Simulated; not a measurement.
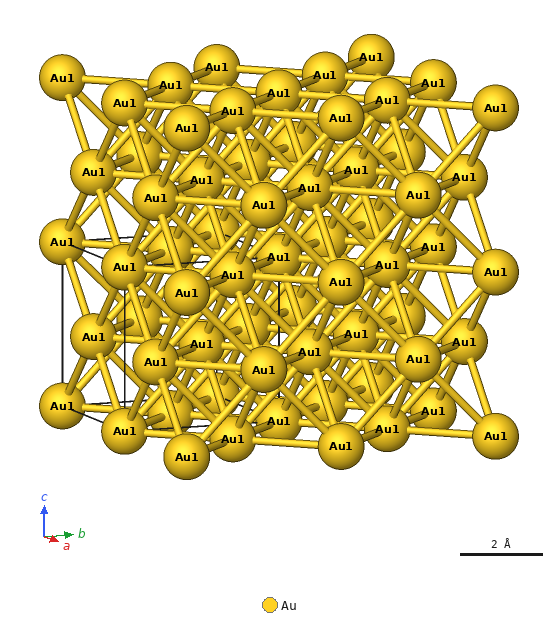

Figure 1. The structure as given in the input (ball-and-stick view of the cell 4 times as large as that of the calculation, set on its symmetry axes, repeated 2 × 2 × 2, seen slightly off an axis; atoms are numbered from 1 in the order of the input). An atom can appear more than once, as a periodic image.

# Au: a changed input and its effect

System: Au (Fm-3m, 1 atom in the cell).
Method of run 1: DFT r2SCAN, spin-orbit coupling, plane waves, PAW.

Text and figures count atoms from 1; the logs count them from 0 in places.

Input, run 1:
```yaml
crystal:
  lattice:
    - [0.0, 2.0399988786, 2.0399988786]
    - [2.0399988786, 0.0, 2.0399988786]
    - [2.0399988786, 2.0399988786, 0.0]
  atoms:
    - { symbol: Au, position: [0.0, 0.0, 0.0] }
basis:
  ecutwfc: 500
  ecutrho_ratio: 4
kpoints:
  mp_grid: { grid: [8, 8, 8] }
hamiltonian:
  xc: r2scan
scf:
  occupations: { method: gaussian, width: 0.05 }
output:
  forces: true
  stress: true
  eigenvalues: true
  populations: true
  topological_invariants: true
magnetization:
  noncollinear: true
  spin_orbit: true
```

Command:
```bash
dft run input.yaml --threads 4 --pin off --max-ram 9216MiB --backend cpu --events-out ev --progress --plain --runs-dir out
```

Hardware: 4 threads of Intel Xeon @ 2.50GHz (Skylake/Cascade Lake), 189 GiB of memory available, shared host.

Output, shortened to warnings, some set-up lines, iterations and results (run 1):
```
Basis set: ecut = 500 eV, 411 PW (Γ), exchange–correlation on 96×96×96 points (64 copies of the dense FFT grid, shifted against one another)
Symmetry: 48 space group operations + 48 with time reversal
k-points: 29 of 512
Initial density: superposition of atomic densities (chi_scale 0.1, normalization cell)
[...]
SCF iter   1: F=—  HF=-13138.596009 eV  |F-HF|=—  |Δ(HF+E_count)|=         —  Δρ=5.03e-2  dr2=4.74e-1  dr2_τ=3.53e-3  dr2_m=0.00e0 (ungated)  ethr=2.48e-3  |M|=0.00e0 …
SCF iter   2: F=—  HF=-13138.479497 eV  |F-HF|=—  |Δ(HF+E_count)|=   1.17e-1  Δρ=1.97e-2  dr2=5.97e-2  dr2_τ=2.66e-3  dr2_m=0.00e0 (ungated)  ethr=2.48e-3  |M|=0.00e0 …
SCF iter   3: F=—  HF=-13138.489670 eV  |F-HF|=—  |Δ(HF+E_count)|=   1.02e-2  Δρ=8.57e-3  dr2=6.57e-3  dr2_τ=1.48e-4  dr2_m=0.00e0 (ungated)  ethr=3.14e-4  |M|=0.00e0 …
SCF iter   4: F=—  HF=-13138.492585 eV  |F-HF|=—  |Δ(HF+E_count)|=   2.91e-3  Δρ=2.09e-3  dr2=7.39e-4  dr2_τ=1.03e-5  dr2_m=0.00e0 (ungated)  ethr=3.46e-5  |M|=0.00e0 …
SCF iter   5: F=—  HF=-13138.492380 eV  |F-HF|=—  |Δ(HF+E_count)|=   2.04e-4  Δρ=2.32e-4  dr2=5.85e-6  dr2_τ=1.36e-7  dr2_m=0.00e0 (ungated)  ethr=3.89e-6  |M|=0.00e0 …
SCF iter   6: F=—  HF=-13138.492373 eV  |F-HF|=—  |Δ(HF+E_count)|=   7.91e-6  Δρ=1.18e-5  dr2=6.83e-9  dr2_τ=2.46e-9  dr2_m=0.00e0 (ungated)  ethr=5.26e-10  |M|=0.00e0 …
SCF iter   7: F=-13138.492373 eV  HF=-13138.492373 eV  |F-HF|=2.00e-11  |Δ(HF+E_count)|=   1.51e-8  Δρ=1.22e-6  dr2=1.46e-10  dr2_τ=2.10e-11  dr2_m=0.00e0 (ungated)  …
SCF 1 converged in 7 iterations: F = -13138.492373 eV  dr2 = 1.46e-10
SCF converged after 7 iterations
Magnetization: |M| = 0.0000 μB,  M = (+0.0000, +0.0000, +0.0000) μB
Absolute magnetization: 0.0000 μB (∫|m|)
  site 0: m = (+0.0000, +0.0000, +0.0000) μB, |m| = 0.0000 μB  (R = 1.19 Å)
Free energy (F): -13138.492373 eV
Harris-Foulkes:  -13138.492373 eV  (|F-HF|=2.00e-11)
Internal energy: -13138.490856 eV  (E = F + TS)
E sigma→0 (E₀):  -13138.491614 eV
Entropy (-TS):   -0.001517 eV (-1.517 meV/atom)
Fermi energy:    20.580250 eV
--- Per-component energies (eV) ---
  E_band       = -230.780658
  E_kinetic    = 606.024315
  E_local      = -1697.563199  (includes V_loc(G=0)·N_el)
  E_nonlocal   = 62.387702
  E_hartree    = 727.052895
  E_xc         = -218.743129
  E_vxc        = -307.709186  (∫ρ·V_xc dr)
  E_paw        = -9696.699727  (= ΣΔE_a)
  E_vpaw       = -369.016837  (= ΣTr[D̂ρ^β])
  E_aug_tail   = 0.000669  (compensation charges beyond the density's cutoff)
  E_vtau       = 20.990646  (kinetic-family band-sum trace: ∫τ·v_τ [+ j·A + Jᵃ·Aᵃ] dr)
  E_ewald      = -2920.756535
  E_core_change = -0.193846  (= ΣΔE_core)
  E_smearing   = -0.001517  (= −TS)
  E_closure    = -0.000000  (closes the sum)
  Σ components = -13138.492373   (vs F -13138.492373, Δ=0.00e0)
--- Forces (eV/Å), atoms counted from 1 ---
  atom   1  Au    -0.00000000     0.00000000     0.00000000
  max |Σ_I F_I| component: 3.26e-29 eV/Å
--- Stress (GPa, compression-positive) ---
        4.961908       0.000000      -0.000000
       -0.000000       4.961908       0.000000
       -0.000000       0.000000       4.961908
  P = ⅓ Tr σ = 4.9619 GPa (49.619 kbar)
--- Löwdin populations: 1 site ---
  site symbol       q [e]
     0     Au     18.8401
  spilling = 0.008417 (of n_electrons = 19.000000)
--- Topological invariants of the lowest 19 bands, as many as the electrons (of this functional, at the state reached) ---
  no Z2 indices: the filled and the empty bands touch
  bands 19 and 20 are not found separated in these cells of the mesh, within one of each symmetry-equivalent set of those that the search began with, neighbours on one line: 60
    smallest gap kept 0 eV, known to 1.0e-4 eV, at k = (0.3750, 0.3750, 0.5000) in reciprocal vectors, cells: 60
  smallest direct gap kept (no minimum is searched for): 0 eV, known to 1.0e-4 eV, at k = (0.0000, 0.0000, 0.0000) in reciprocal vectors
  plane       ν
  k1 = 0      –   in a cell that reaches it, or an image of one, bands 19 and 20 touch: smallest gap kept 0 eV, known to 1.0e-4 eV, at k = (0.0000, 0.0000, 0.0000) in reciprocal vectors
  k1 = 1/2    –   in a cell that reaches it, or an image of one, bands 19 and 20 touch: smallest gap kept 0 eV, known to 1.0e-4 eV, at k = (0.0000, 0.0000, 0.5000) in reciprocal vectors
[...]
```

The input of run 2 differs as follows (lines with − go, lines with + come):
```diff
-    - [0.0, 2.0399988786, 2.0399988786]
-    - [2.0399988786, 0.0, 2.0399988786]
-    - [2.0399988786, 2.0399988786, 0.0]
+    - [0.0, 2.0124279464, 2.0124279464]
+    - [2.0124279464, 0.0, 2.0124279464]
+    - [2.0124279464, 2.0124279464, 0.0]
```

Predict how the results change.

With the same functional and potentials, run 2 lies 38.5 meV per atom higher. The pressure goes from 4.96 to 13.58 GPa. The volume per atom goes from 16.98 to 16.30 Å³. The cell is scaled evenly with the atoms at fixed fractional positions, so −ΔP/Δ ln V estimates the bulk modulus midway between the two volumes: about 210 GPa. The number of SCF iterations is the same.

Output, shortened to warnings, some set-up lines, iterations and results (run 2):
```
Basis set: ecut = 500 eV, 411 PW (Γ), exchange–correlation on 96×96×96 points (64 copies of the dense FFT grid, shifted against one another)
Symmetry: 48 space group operations + 48 with time reversal
k-points: 29 of 512
Initial density: superposition of atomic densities (chi_scale 0.1, normalization cell)
[...]
SCF iter   1: F=—  HF=-13138.555410 eV  |F-HF|=—  |Δ(HF+E_count)|=         —  Δρ=5.16e-2  dr2=4.67e-1  dr2_τ=3.03e-3  dr2_m=0.00e0 (ungated)  ethr=2.44e-3  |M|=0.00e0 …
SCF iter   2: F=—  HF=-13138.440438 eV  |F-HF|=—  |Δ(HF+E_count)|=   1.15e-1  Δρ=2.09e-2  dr2=6.22e-2  dr2_τ=2.69e-3  dr2_m=0.00e0 (ungated)  ethr=2.44e-3  |M|=0.00e0 …
SCF iter   3: F=—  HF=-13138.451226 eV  |F-HF|=—  |Δ(HF+E_count)|=   1.08e-2  Δρ=8.88e-3  dr2=6.59e-3  dr2_τ=1.46e-4  dr2_m=0.00e0 (ungated)  ethr=3.27e-4  |M|=0.00e0 …
SCF iter   4: F=—  HF=-13138.454100 eV  |F-HF|=—  |Δ(HF+E_count)|=   2.87e-3  Δρ=2.22e-3  dr2=7.91e-4  dr2_τ=1.06e-5  dr2_m=0.00e0 (ungated)  ethr=3.47e-5  |M|=0.00e0 …
SCF iter   5: F=—  HF=-13138.453876 eV  |F-HF|=—  |Δ(HF+E_count)|=   2.24e-4  Δρ=2.44e-4  dr2=6.69e-6  dr2_τ=1.41e-7  dr2_m=0.00e0 (ungated)  ethr=4.17e-6  |M|=0.00e0 …
SCF iter   6: F=—  HF=-13138.453883 eV  |F-HF|=—  |Δ(HF+E_count)|=   6.83e-6  Δρ=1.35e-5  dr2=8.80e-9  dr2_τ=2.49e-9  dr2_m=0.00e0 (ungated)  ethr=5.26e-10  |M|=0.00e0 …
SCF iter   7: F=-13138.453883 eV  HF=-13138.453883 eV  |F-HF|=3.82e-11  |Δ(HF+E_count)|=   1.64e-8  Δρ=1.24e-6  dr2=1.13e-10  dr2_τ=2.07e-11  dr2_m=0.00e0 (ungated)  …
SCF 1 converged in 7 iterations: F = -13138.453883 eV  dr2 = 1.13e-10
SCF converged after 7 iterations
Magnetization: |M| = 0.0000 μB,  M = (+0.0000, +0.0000, +0.0000) μB
Absolute magnetization: 0.0000 μB (∫|m|)
  site 0: m = (+0.0000, +0.0000, +0.0000) μB, |m| = 0.0000 μB  (R = 1.17 Å)
Free energy (F): -13138.453883 eV
Harris-Foulkes:  -13138.453883 eV  (|F-HF|=3.82e-11)
Internal energy: -13138.452366 eV  (E = F + TS)
E sigma→0 (E₀):  -13138.453125 eV
Entropy (-TS):   -0.001517 eV (-1.517 meV/atom)
Fermi energy:    21.776794 eV
--- Per-component energies (eV) ---
  E_band       = -212.219913
  E_kinetic    = 607.043304
  E_local      = -1636.623660  (includes V_loc(G=0)·N_el)
  E_nonlocal   = 62.312801
  E_hartree    = 705.724686
  E_xc         = -219.240682
  E_vxc        = -308.435036  (∫ρ·V_xc dr)
  E_paw        = -9696.703863  (= ΣΔE_a)
  E_vpaw       = -368.983900  (= ΣTr[D̂ρ^β])
  E_aug_tail   = 0.000765  (compensation charges beyond the density's cutoff)
  E_vtau       = 21.016888  (kinetic-family band-sum trace: ∫τ·v_τ [+ j·A + Jᵃ·Aᵃ] dr)
  E_ewald      = -2960.771871
  E_core_change = -0.193846  (= ΣΔE_core)
  E_smearing   = -0.001517  (= −TS)
  E_closure    = 0.000000  (closes the sum)
  Σ components = -13138.453883   (vs F -13138.453883, Δ=0.00e0)
--- Forces (eV/Å), atoms counted from 1 ---
  atom   1  Au    -0.00000000     0.00000000    -0.00000000
  max |Σ_I F_I| component: 3.05e-29 eV/Å
--- Stress (GPa, compression-positive) ---
       13.577868       0.000000       0.000000
       -0.000000      13.577868      -0.000000
       -0.000000      -0.000000      13.577868
  P = ⅓ Tr σ = 13.5779 GPa (135.779 kbar)
--- Löwdin populations: 1 site ---
  site symbol       q [e]
     0     Au     18.8349
  spilling = 0.008689 (of n_electrons = 19.000000)
--- Topological invariants of the lowest 19 bands, as many as the electrons (of this functional, at the state reached) ---
  no Z2 indices: the filled and the empty bands touch
  bands 19 and 20 are not found separated in these cells of the mesh, within one of each symmetry-equivalent set of those that the search began with, neighbours on one line: 60
    smallest gap kept 0 eV, known to 1.0e-4 eV, at k = (0.3750, 0.3750, 0.5000) in reciprocal vectors, cells: 60
  smallest direct gap kept (no minimum is searched for): 0 eV, known to 1.0e-4 eV, at k = (0.0000, 0.0000, 0.0000) in reciprocal vectors
  plane       ν
  k1 = 0      –   in a cell that reaches it, or an image of one, bands 19 and 20 touch: smallest gap kept 0 eV, known to 1.0e-4 eV, at k = (0.0000, 0.0000, 0.0000) in reciprocal vectors
  k1 = 1/2    –   in a cell that reaches it, or an image of one, bands 19 and 20 touch: smallest gap kept 0 eV, known to 1.0e-4 eV, at k = (0.0000, 0.0000, 0.5000) in reciprocal vectors
[...]
```

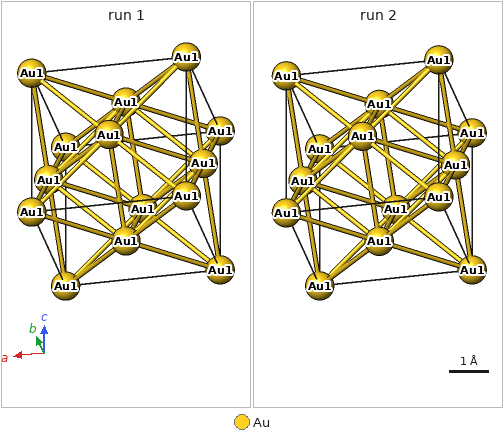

Figure 2. The two input geometries at one scale (ball-and-stick view of the cell 4 times as large as that of the calculation, set on its symmetry axes, seen at an oblique angle). The atoms keep their places relative to the cell (all moves are under 0.005 Å). The drawn cell changes as follows: a = b = c 4.080 → 4.025 Å (−1.4 %); the volume changes by −4.0 %. Among the contacts that change: Au1–Au1 2.885 → 2.846 Å.

The two runs side by side:

| quantity | run 1 | run 2 |
| --- | --- | --- |
| outcome | converged | converged |
| free energy per atom (eV) | −13138.4924 | −13138.4539 |
| energy per atom, smearing taken to zero (eV) | −13138.4916 | −13138.4531 |
| gap on the mesh (eV) | 0.00 | 0.00 |
| net moment of the cell (μB) | 0.00 | 0.00 |
| absolute moment of the cell (μB) | 0.00 | 0.00 |
| pressure (GPa) | 4.96 | 13.58 |
| volume per atom (Å³) | 16.98 | 16.30 |
| largest force (eV/Å) | 0.000 | 0.000 |
| SCF iterations | 7 | 7 |
| irreducible k-points | 29 | 29 |
| plane waves at Γ | 411 | 411 |
| wall time (shared host) | 6.5 s | 5.9 s |

For run 2: The cell is under a pressure of 13.6 GPa at this level, so it is not at its equilibrium volume.
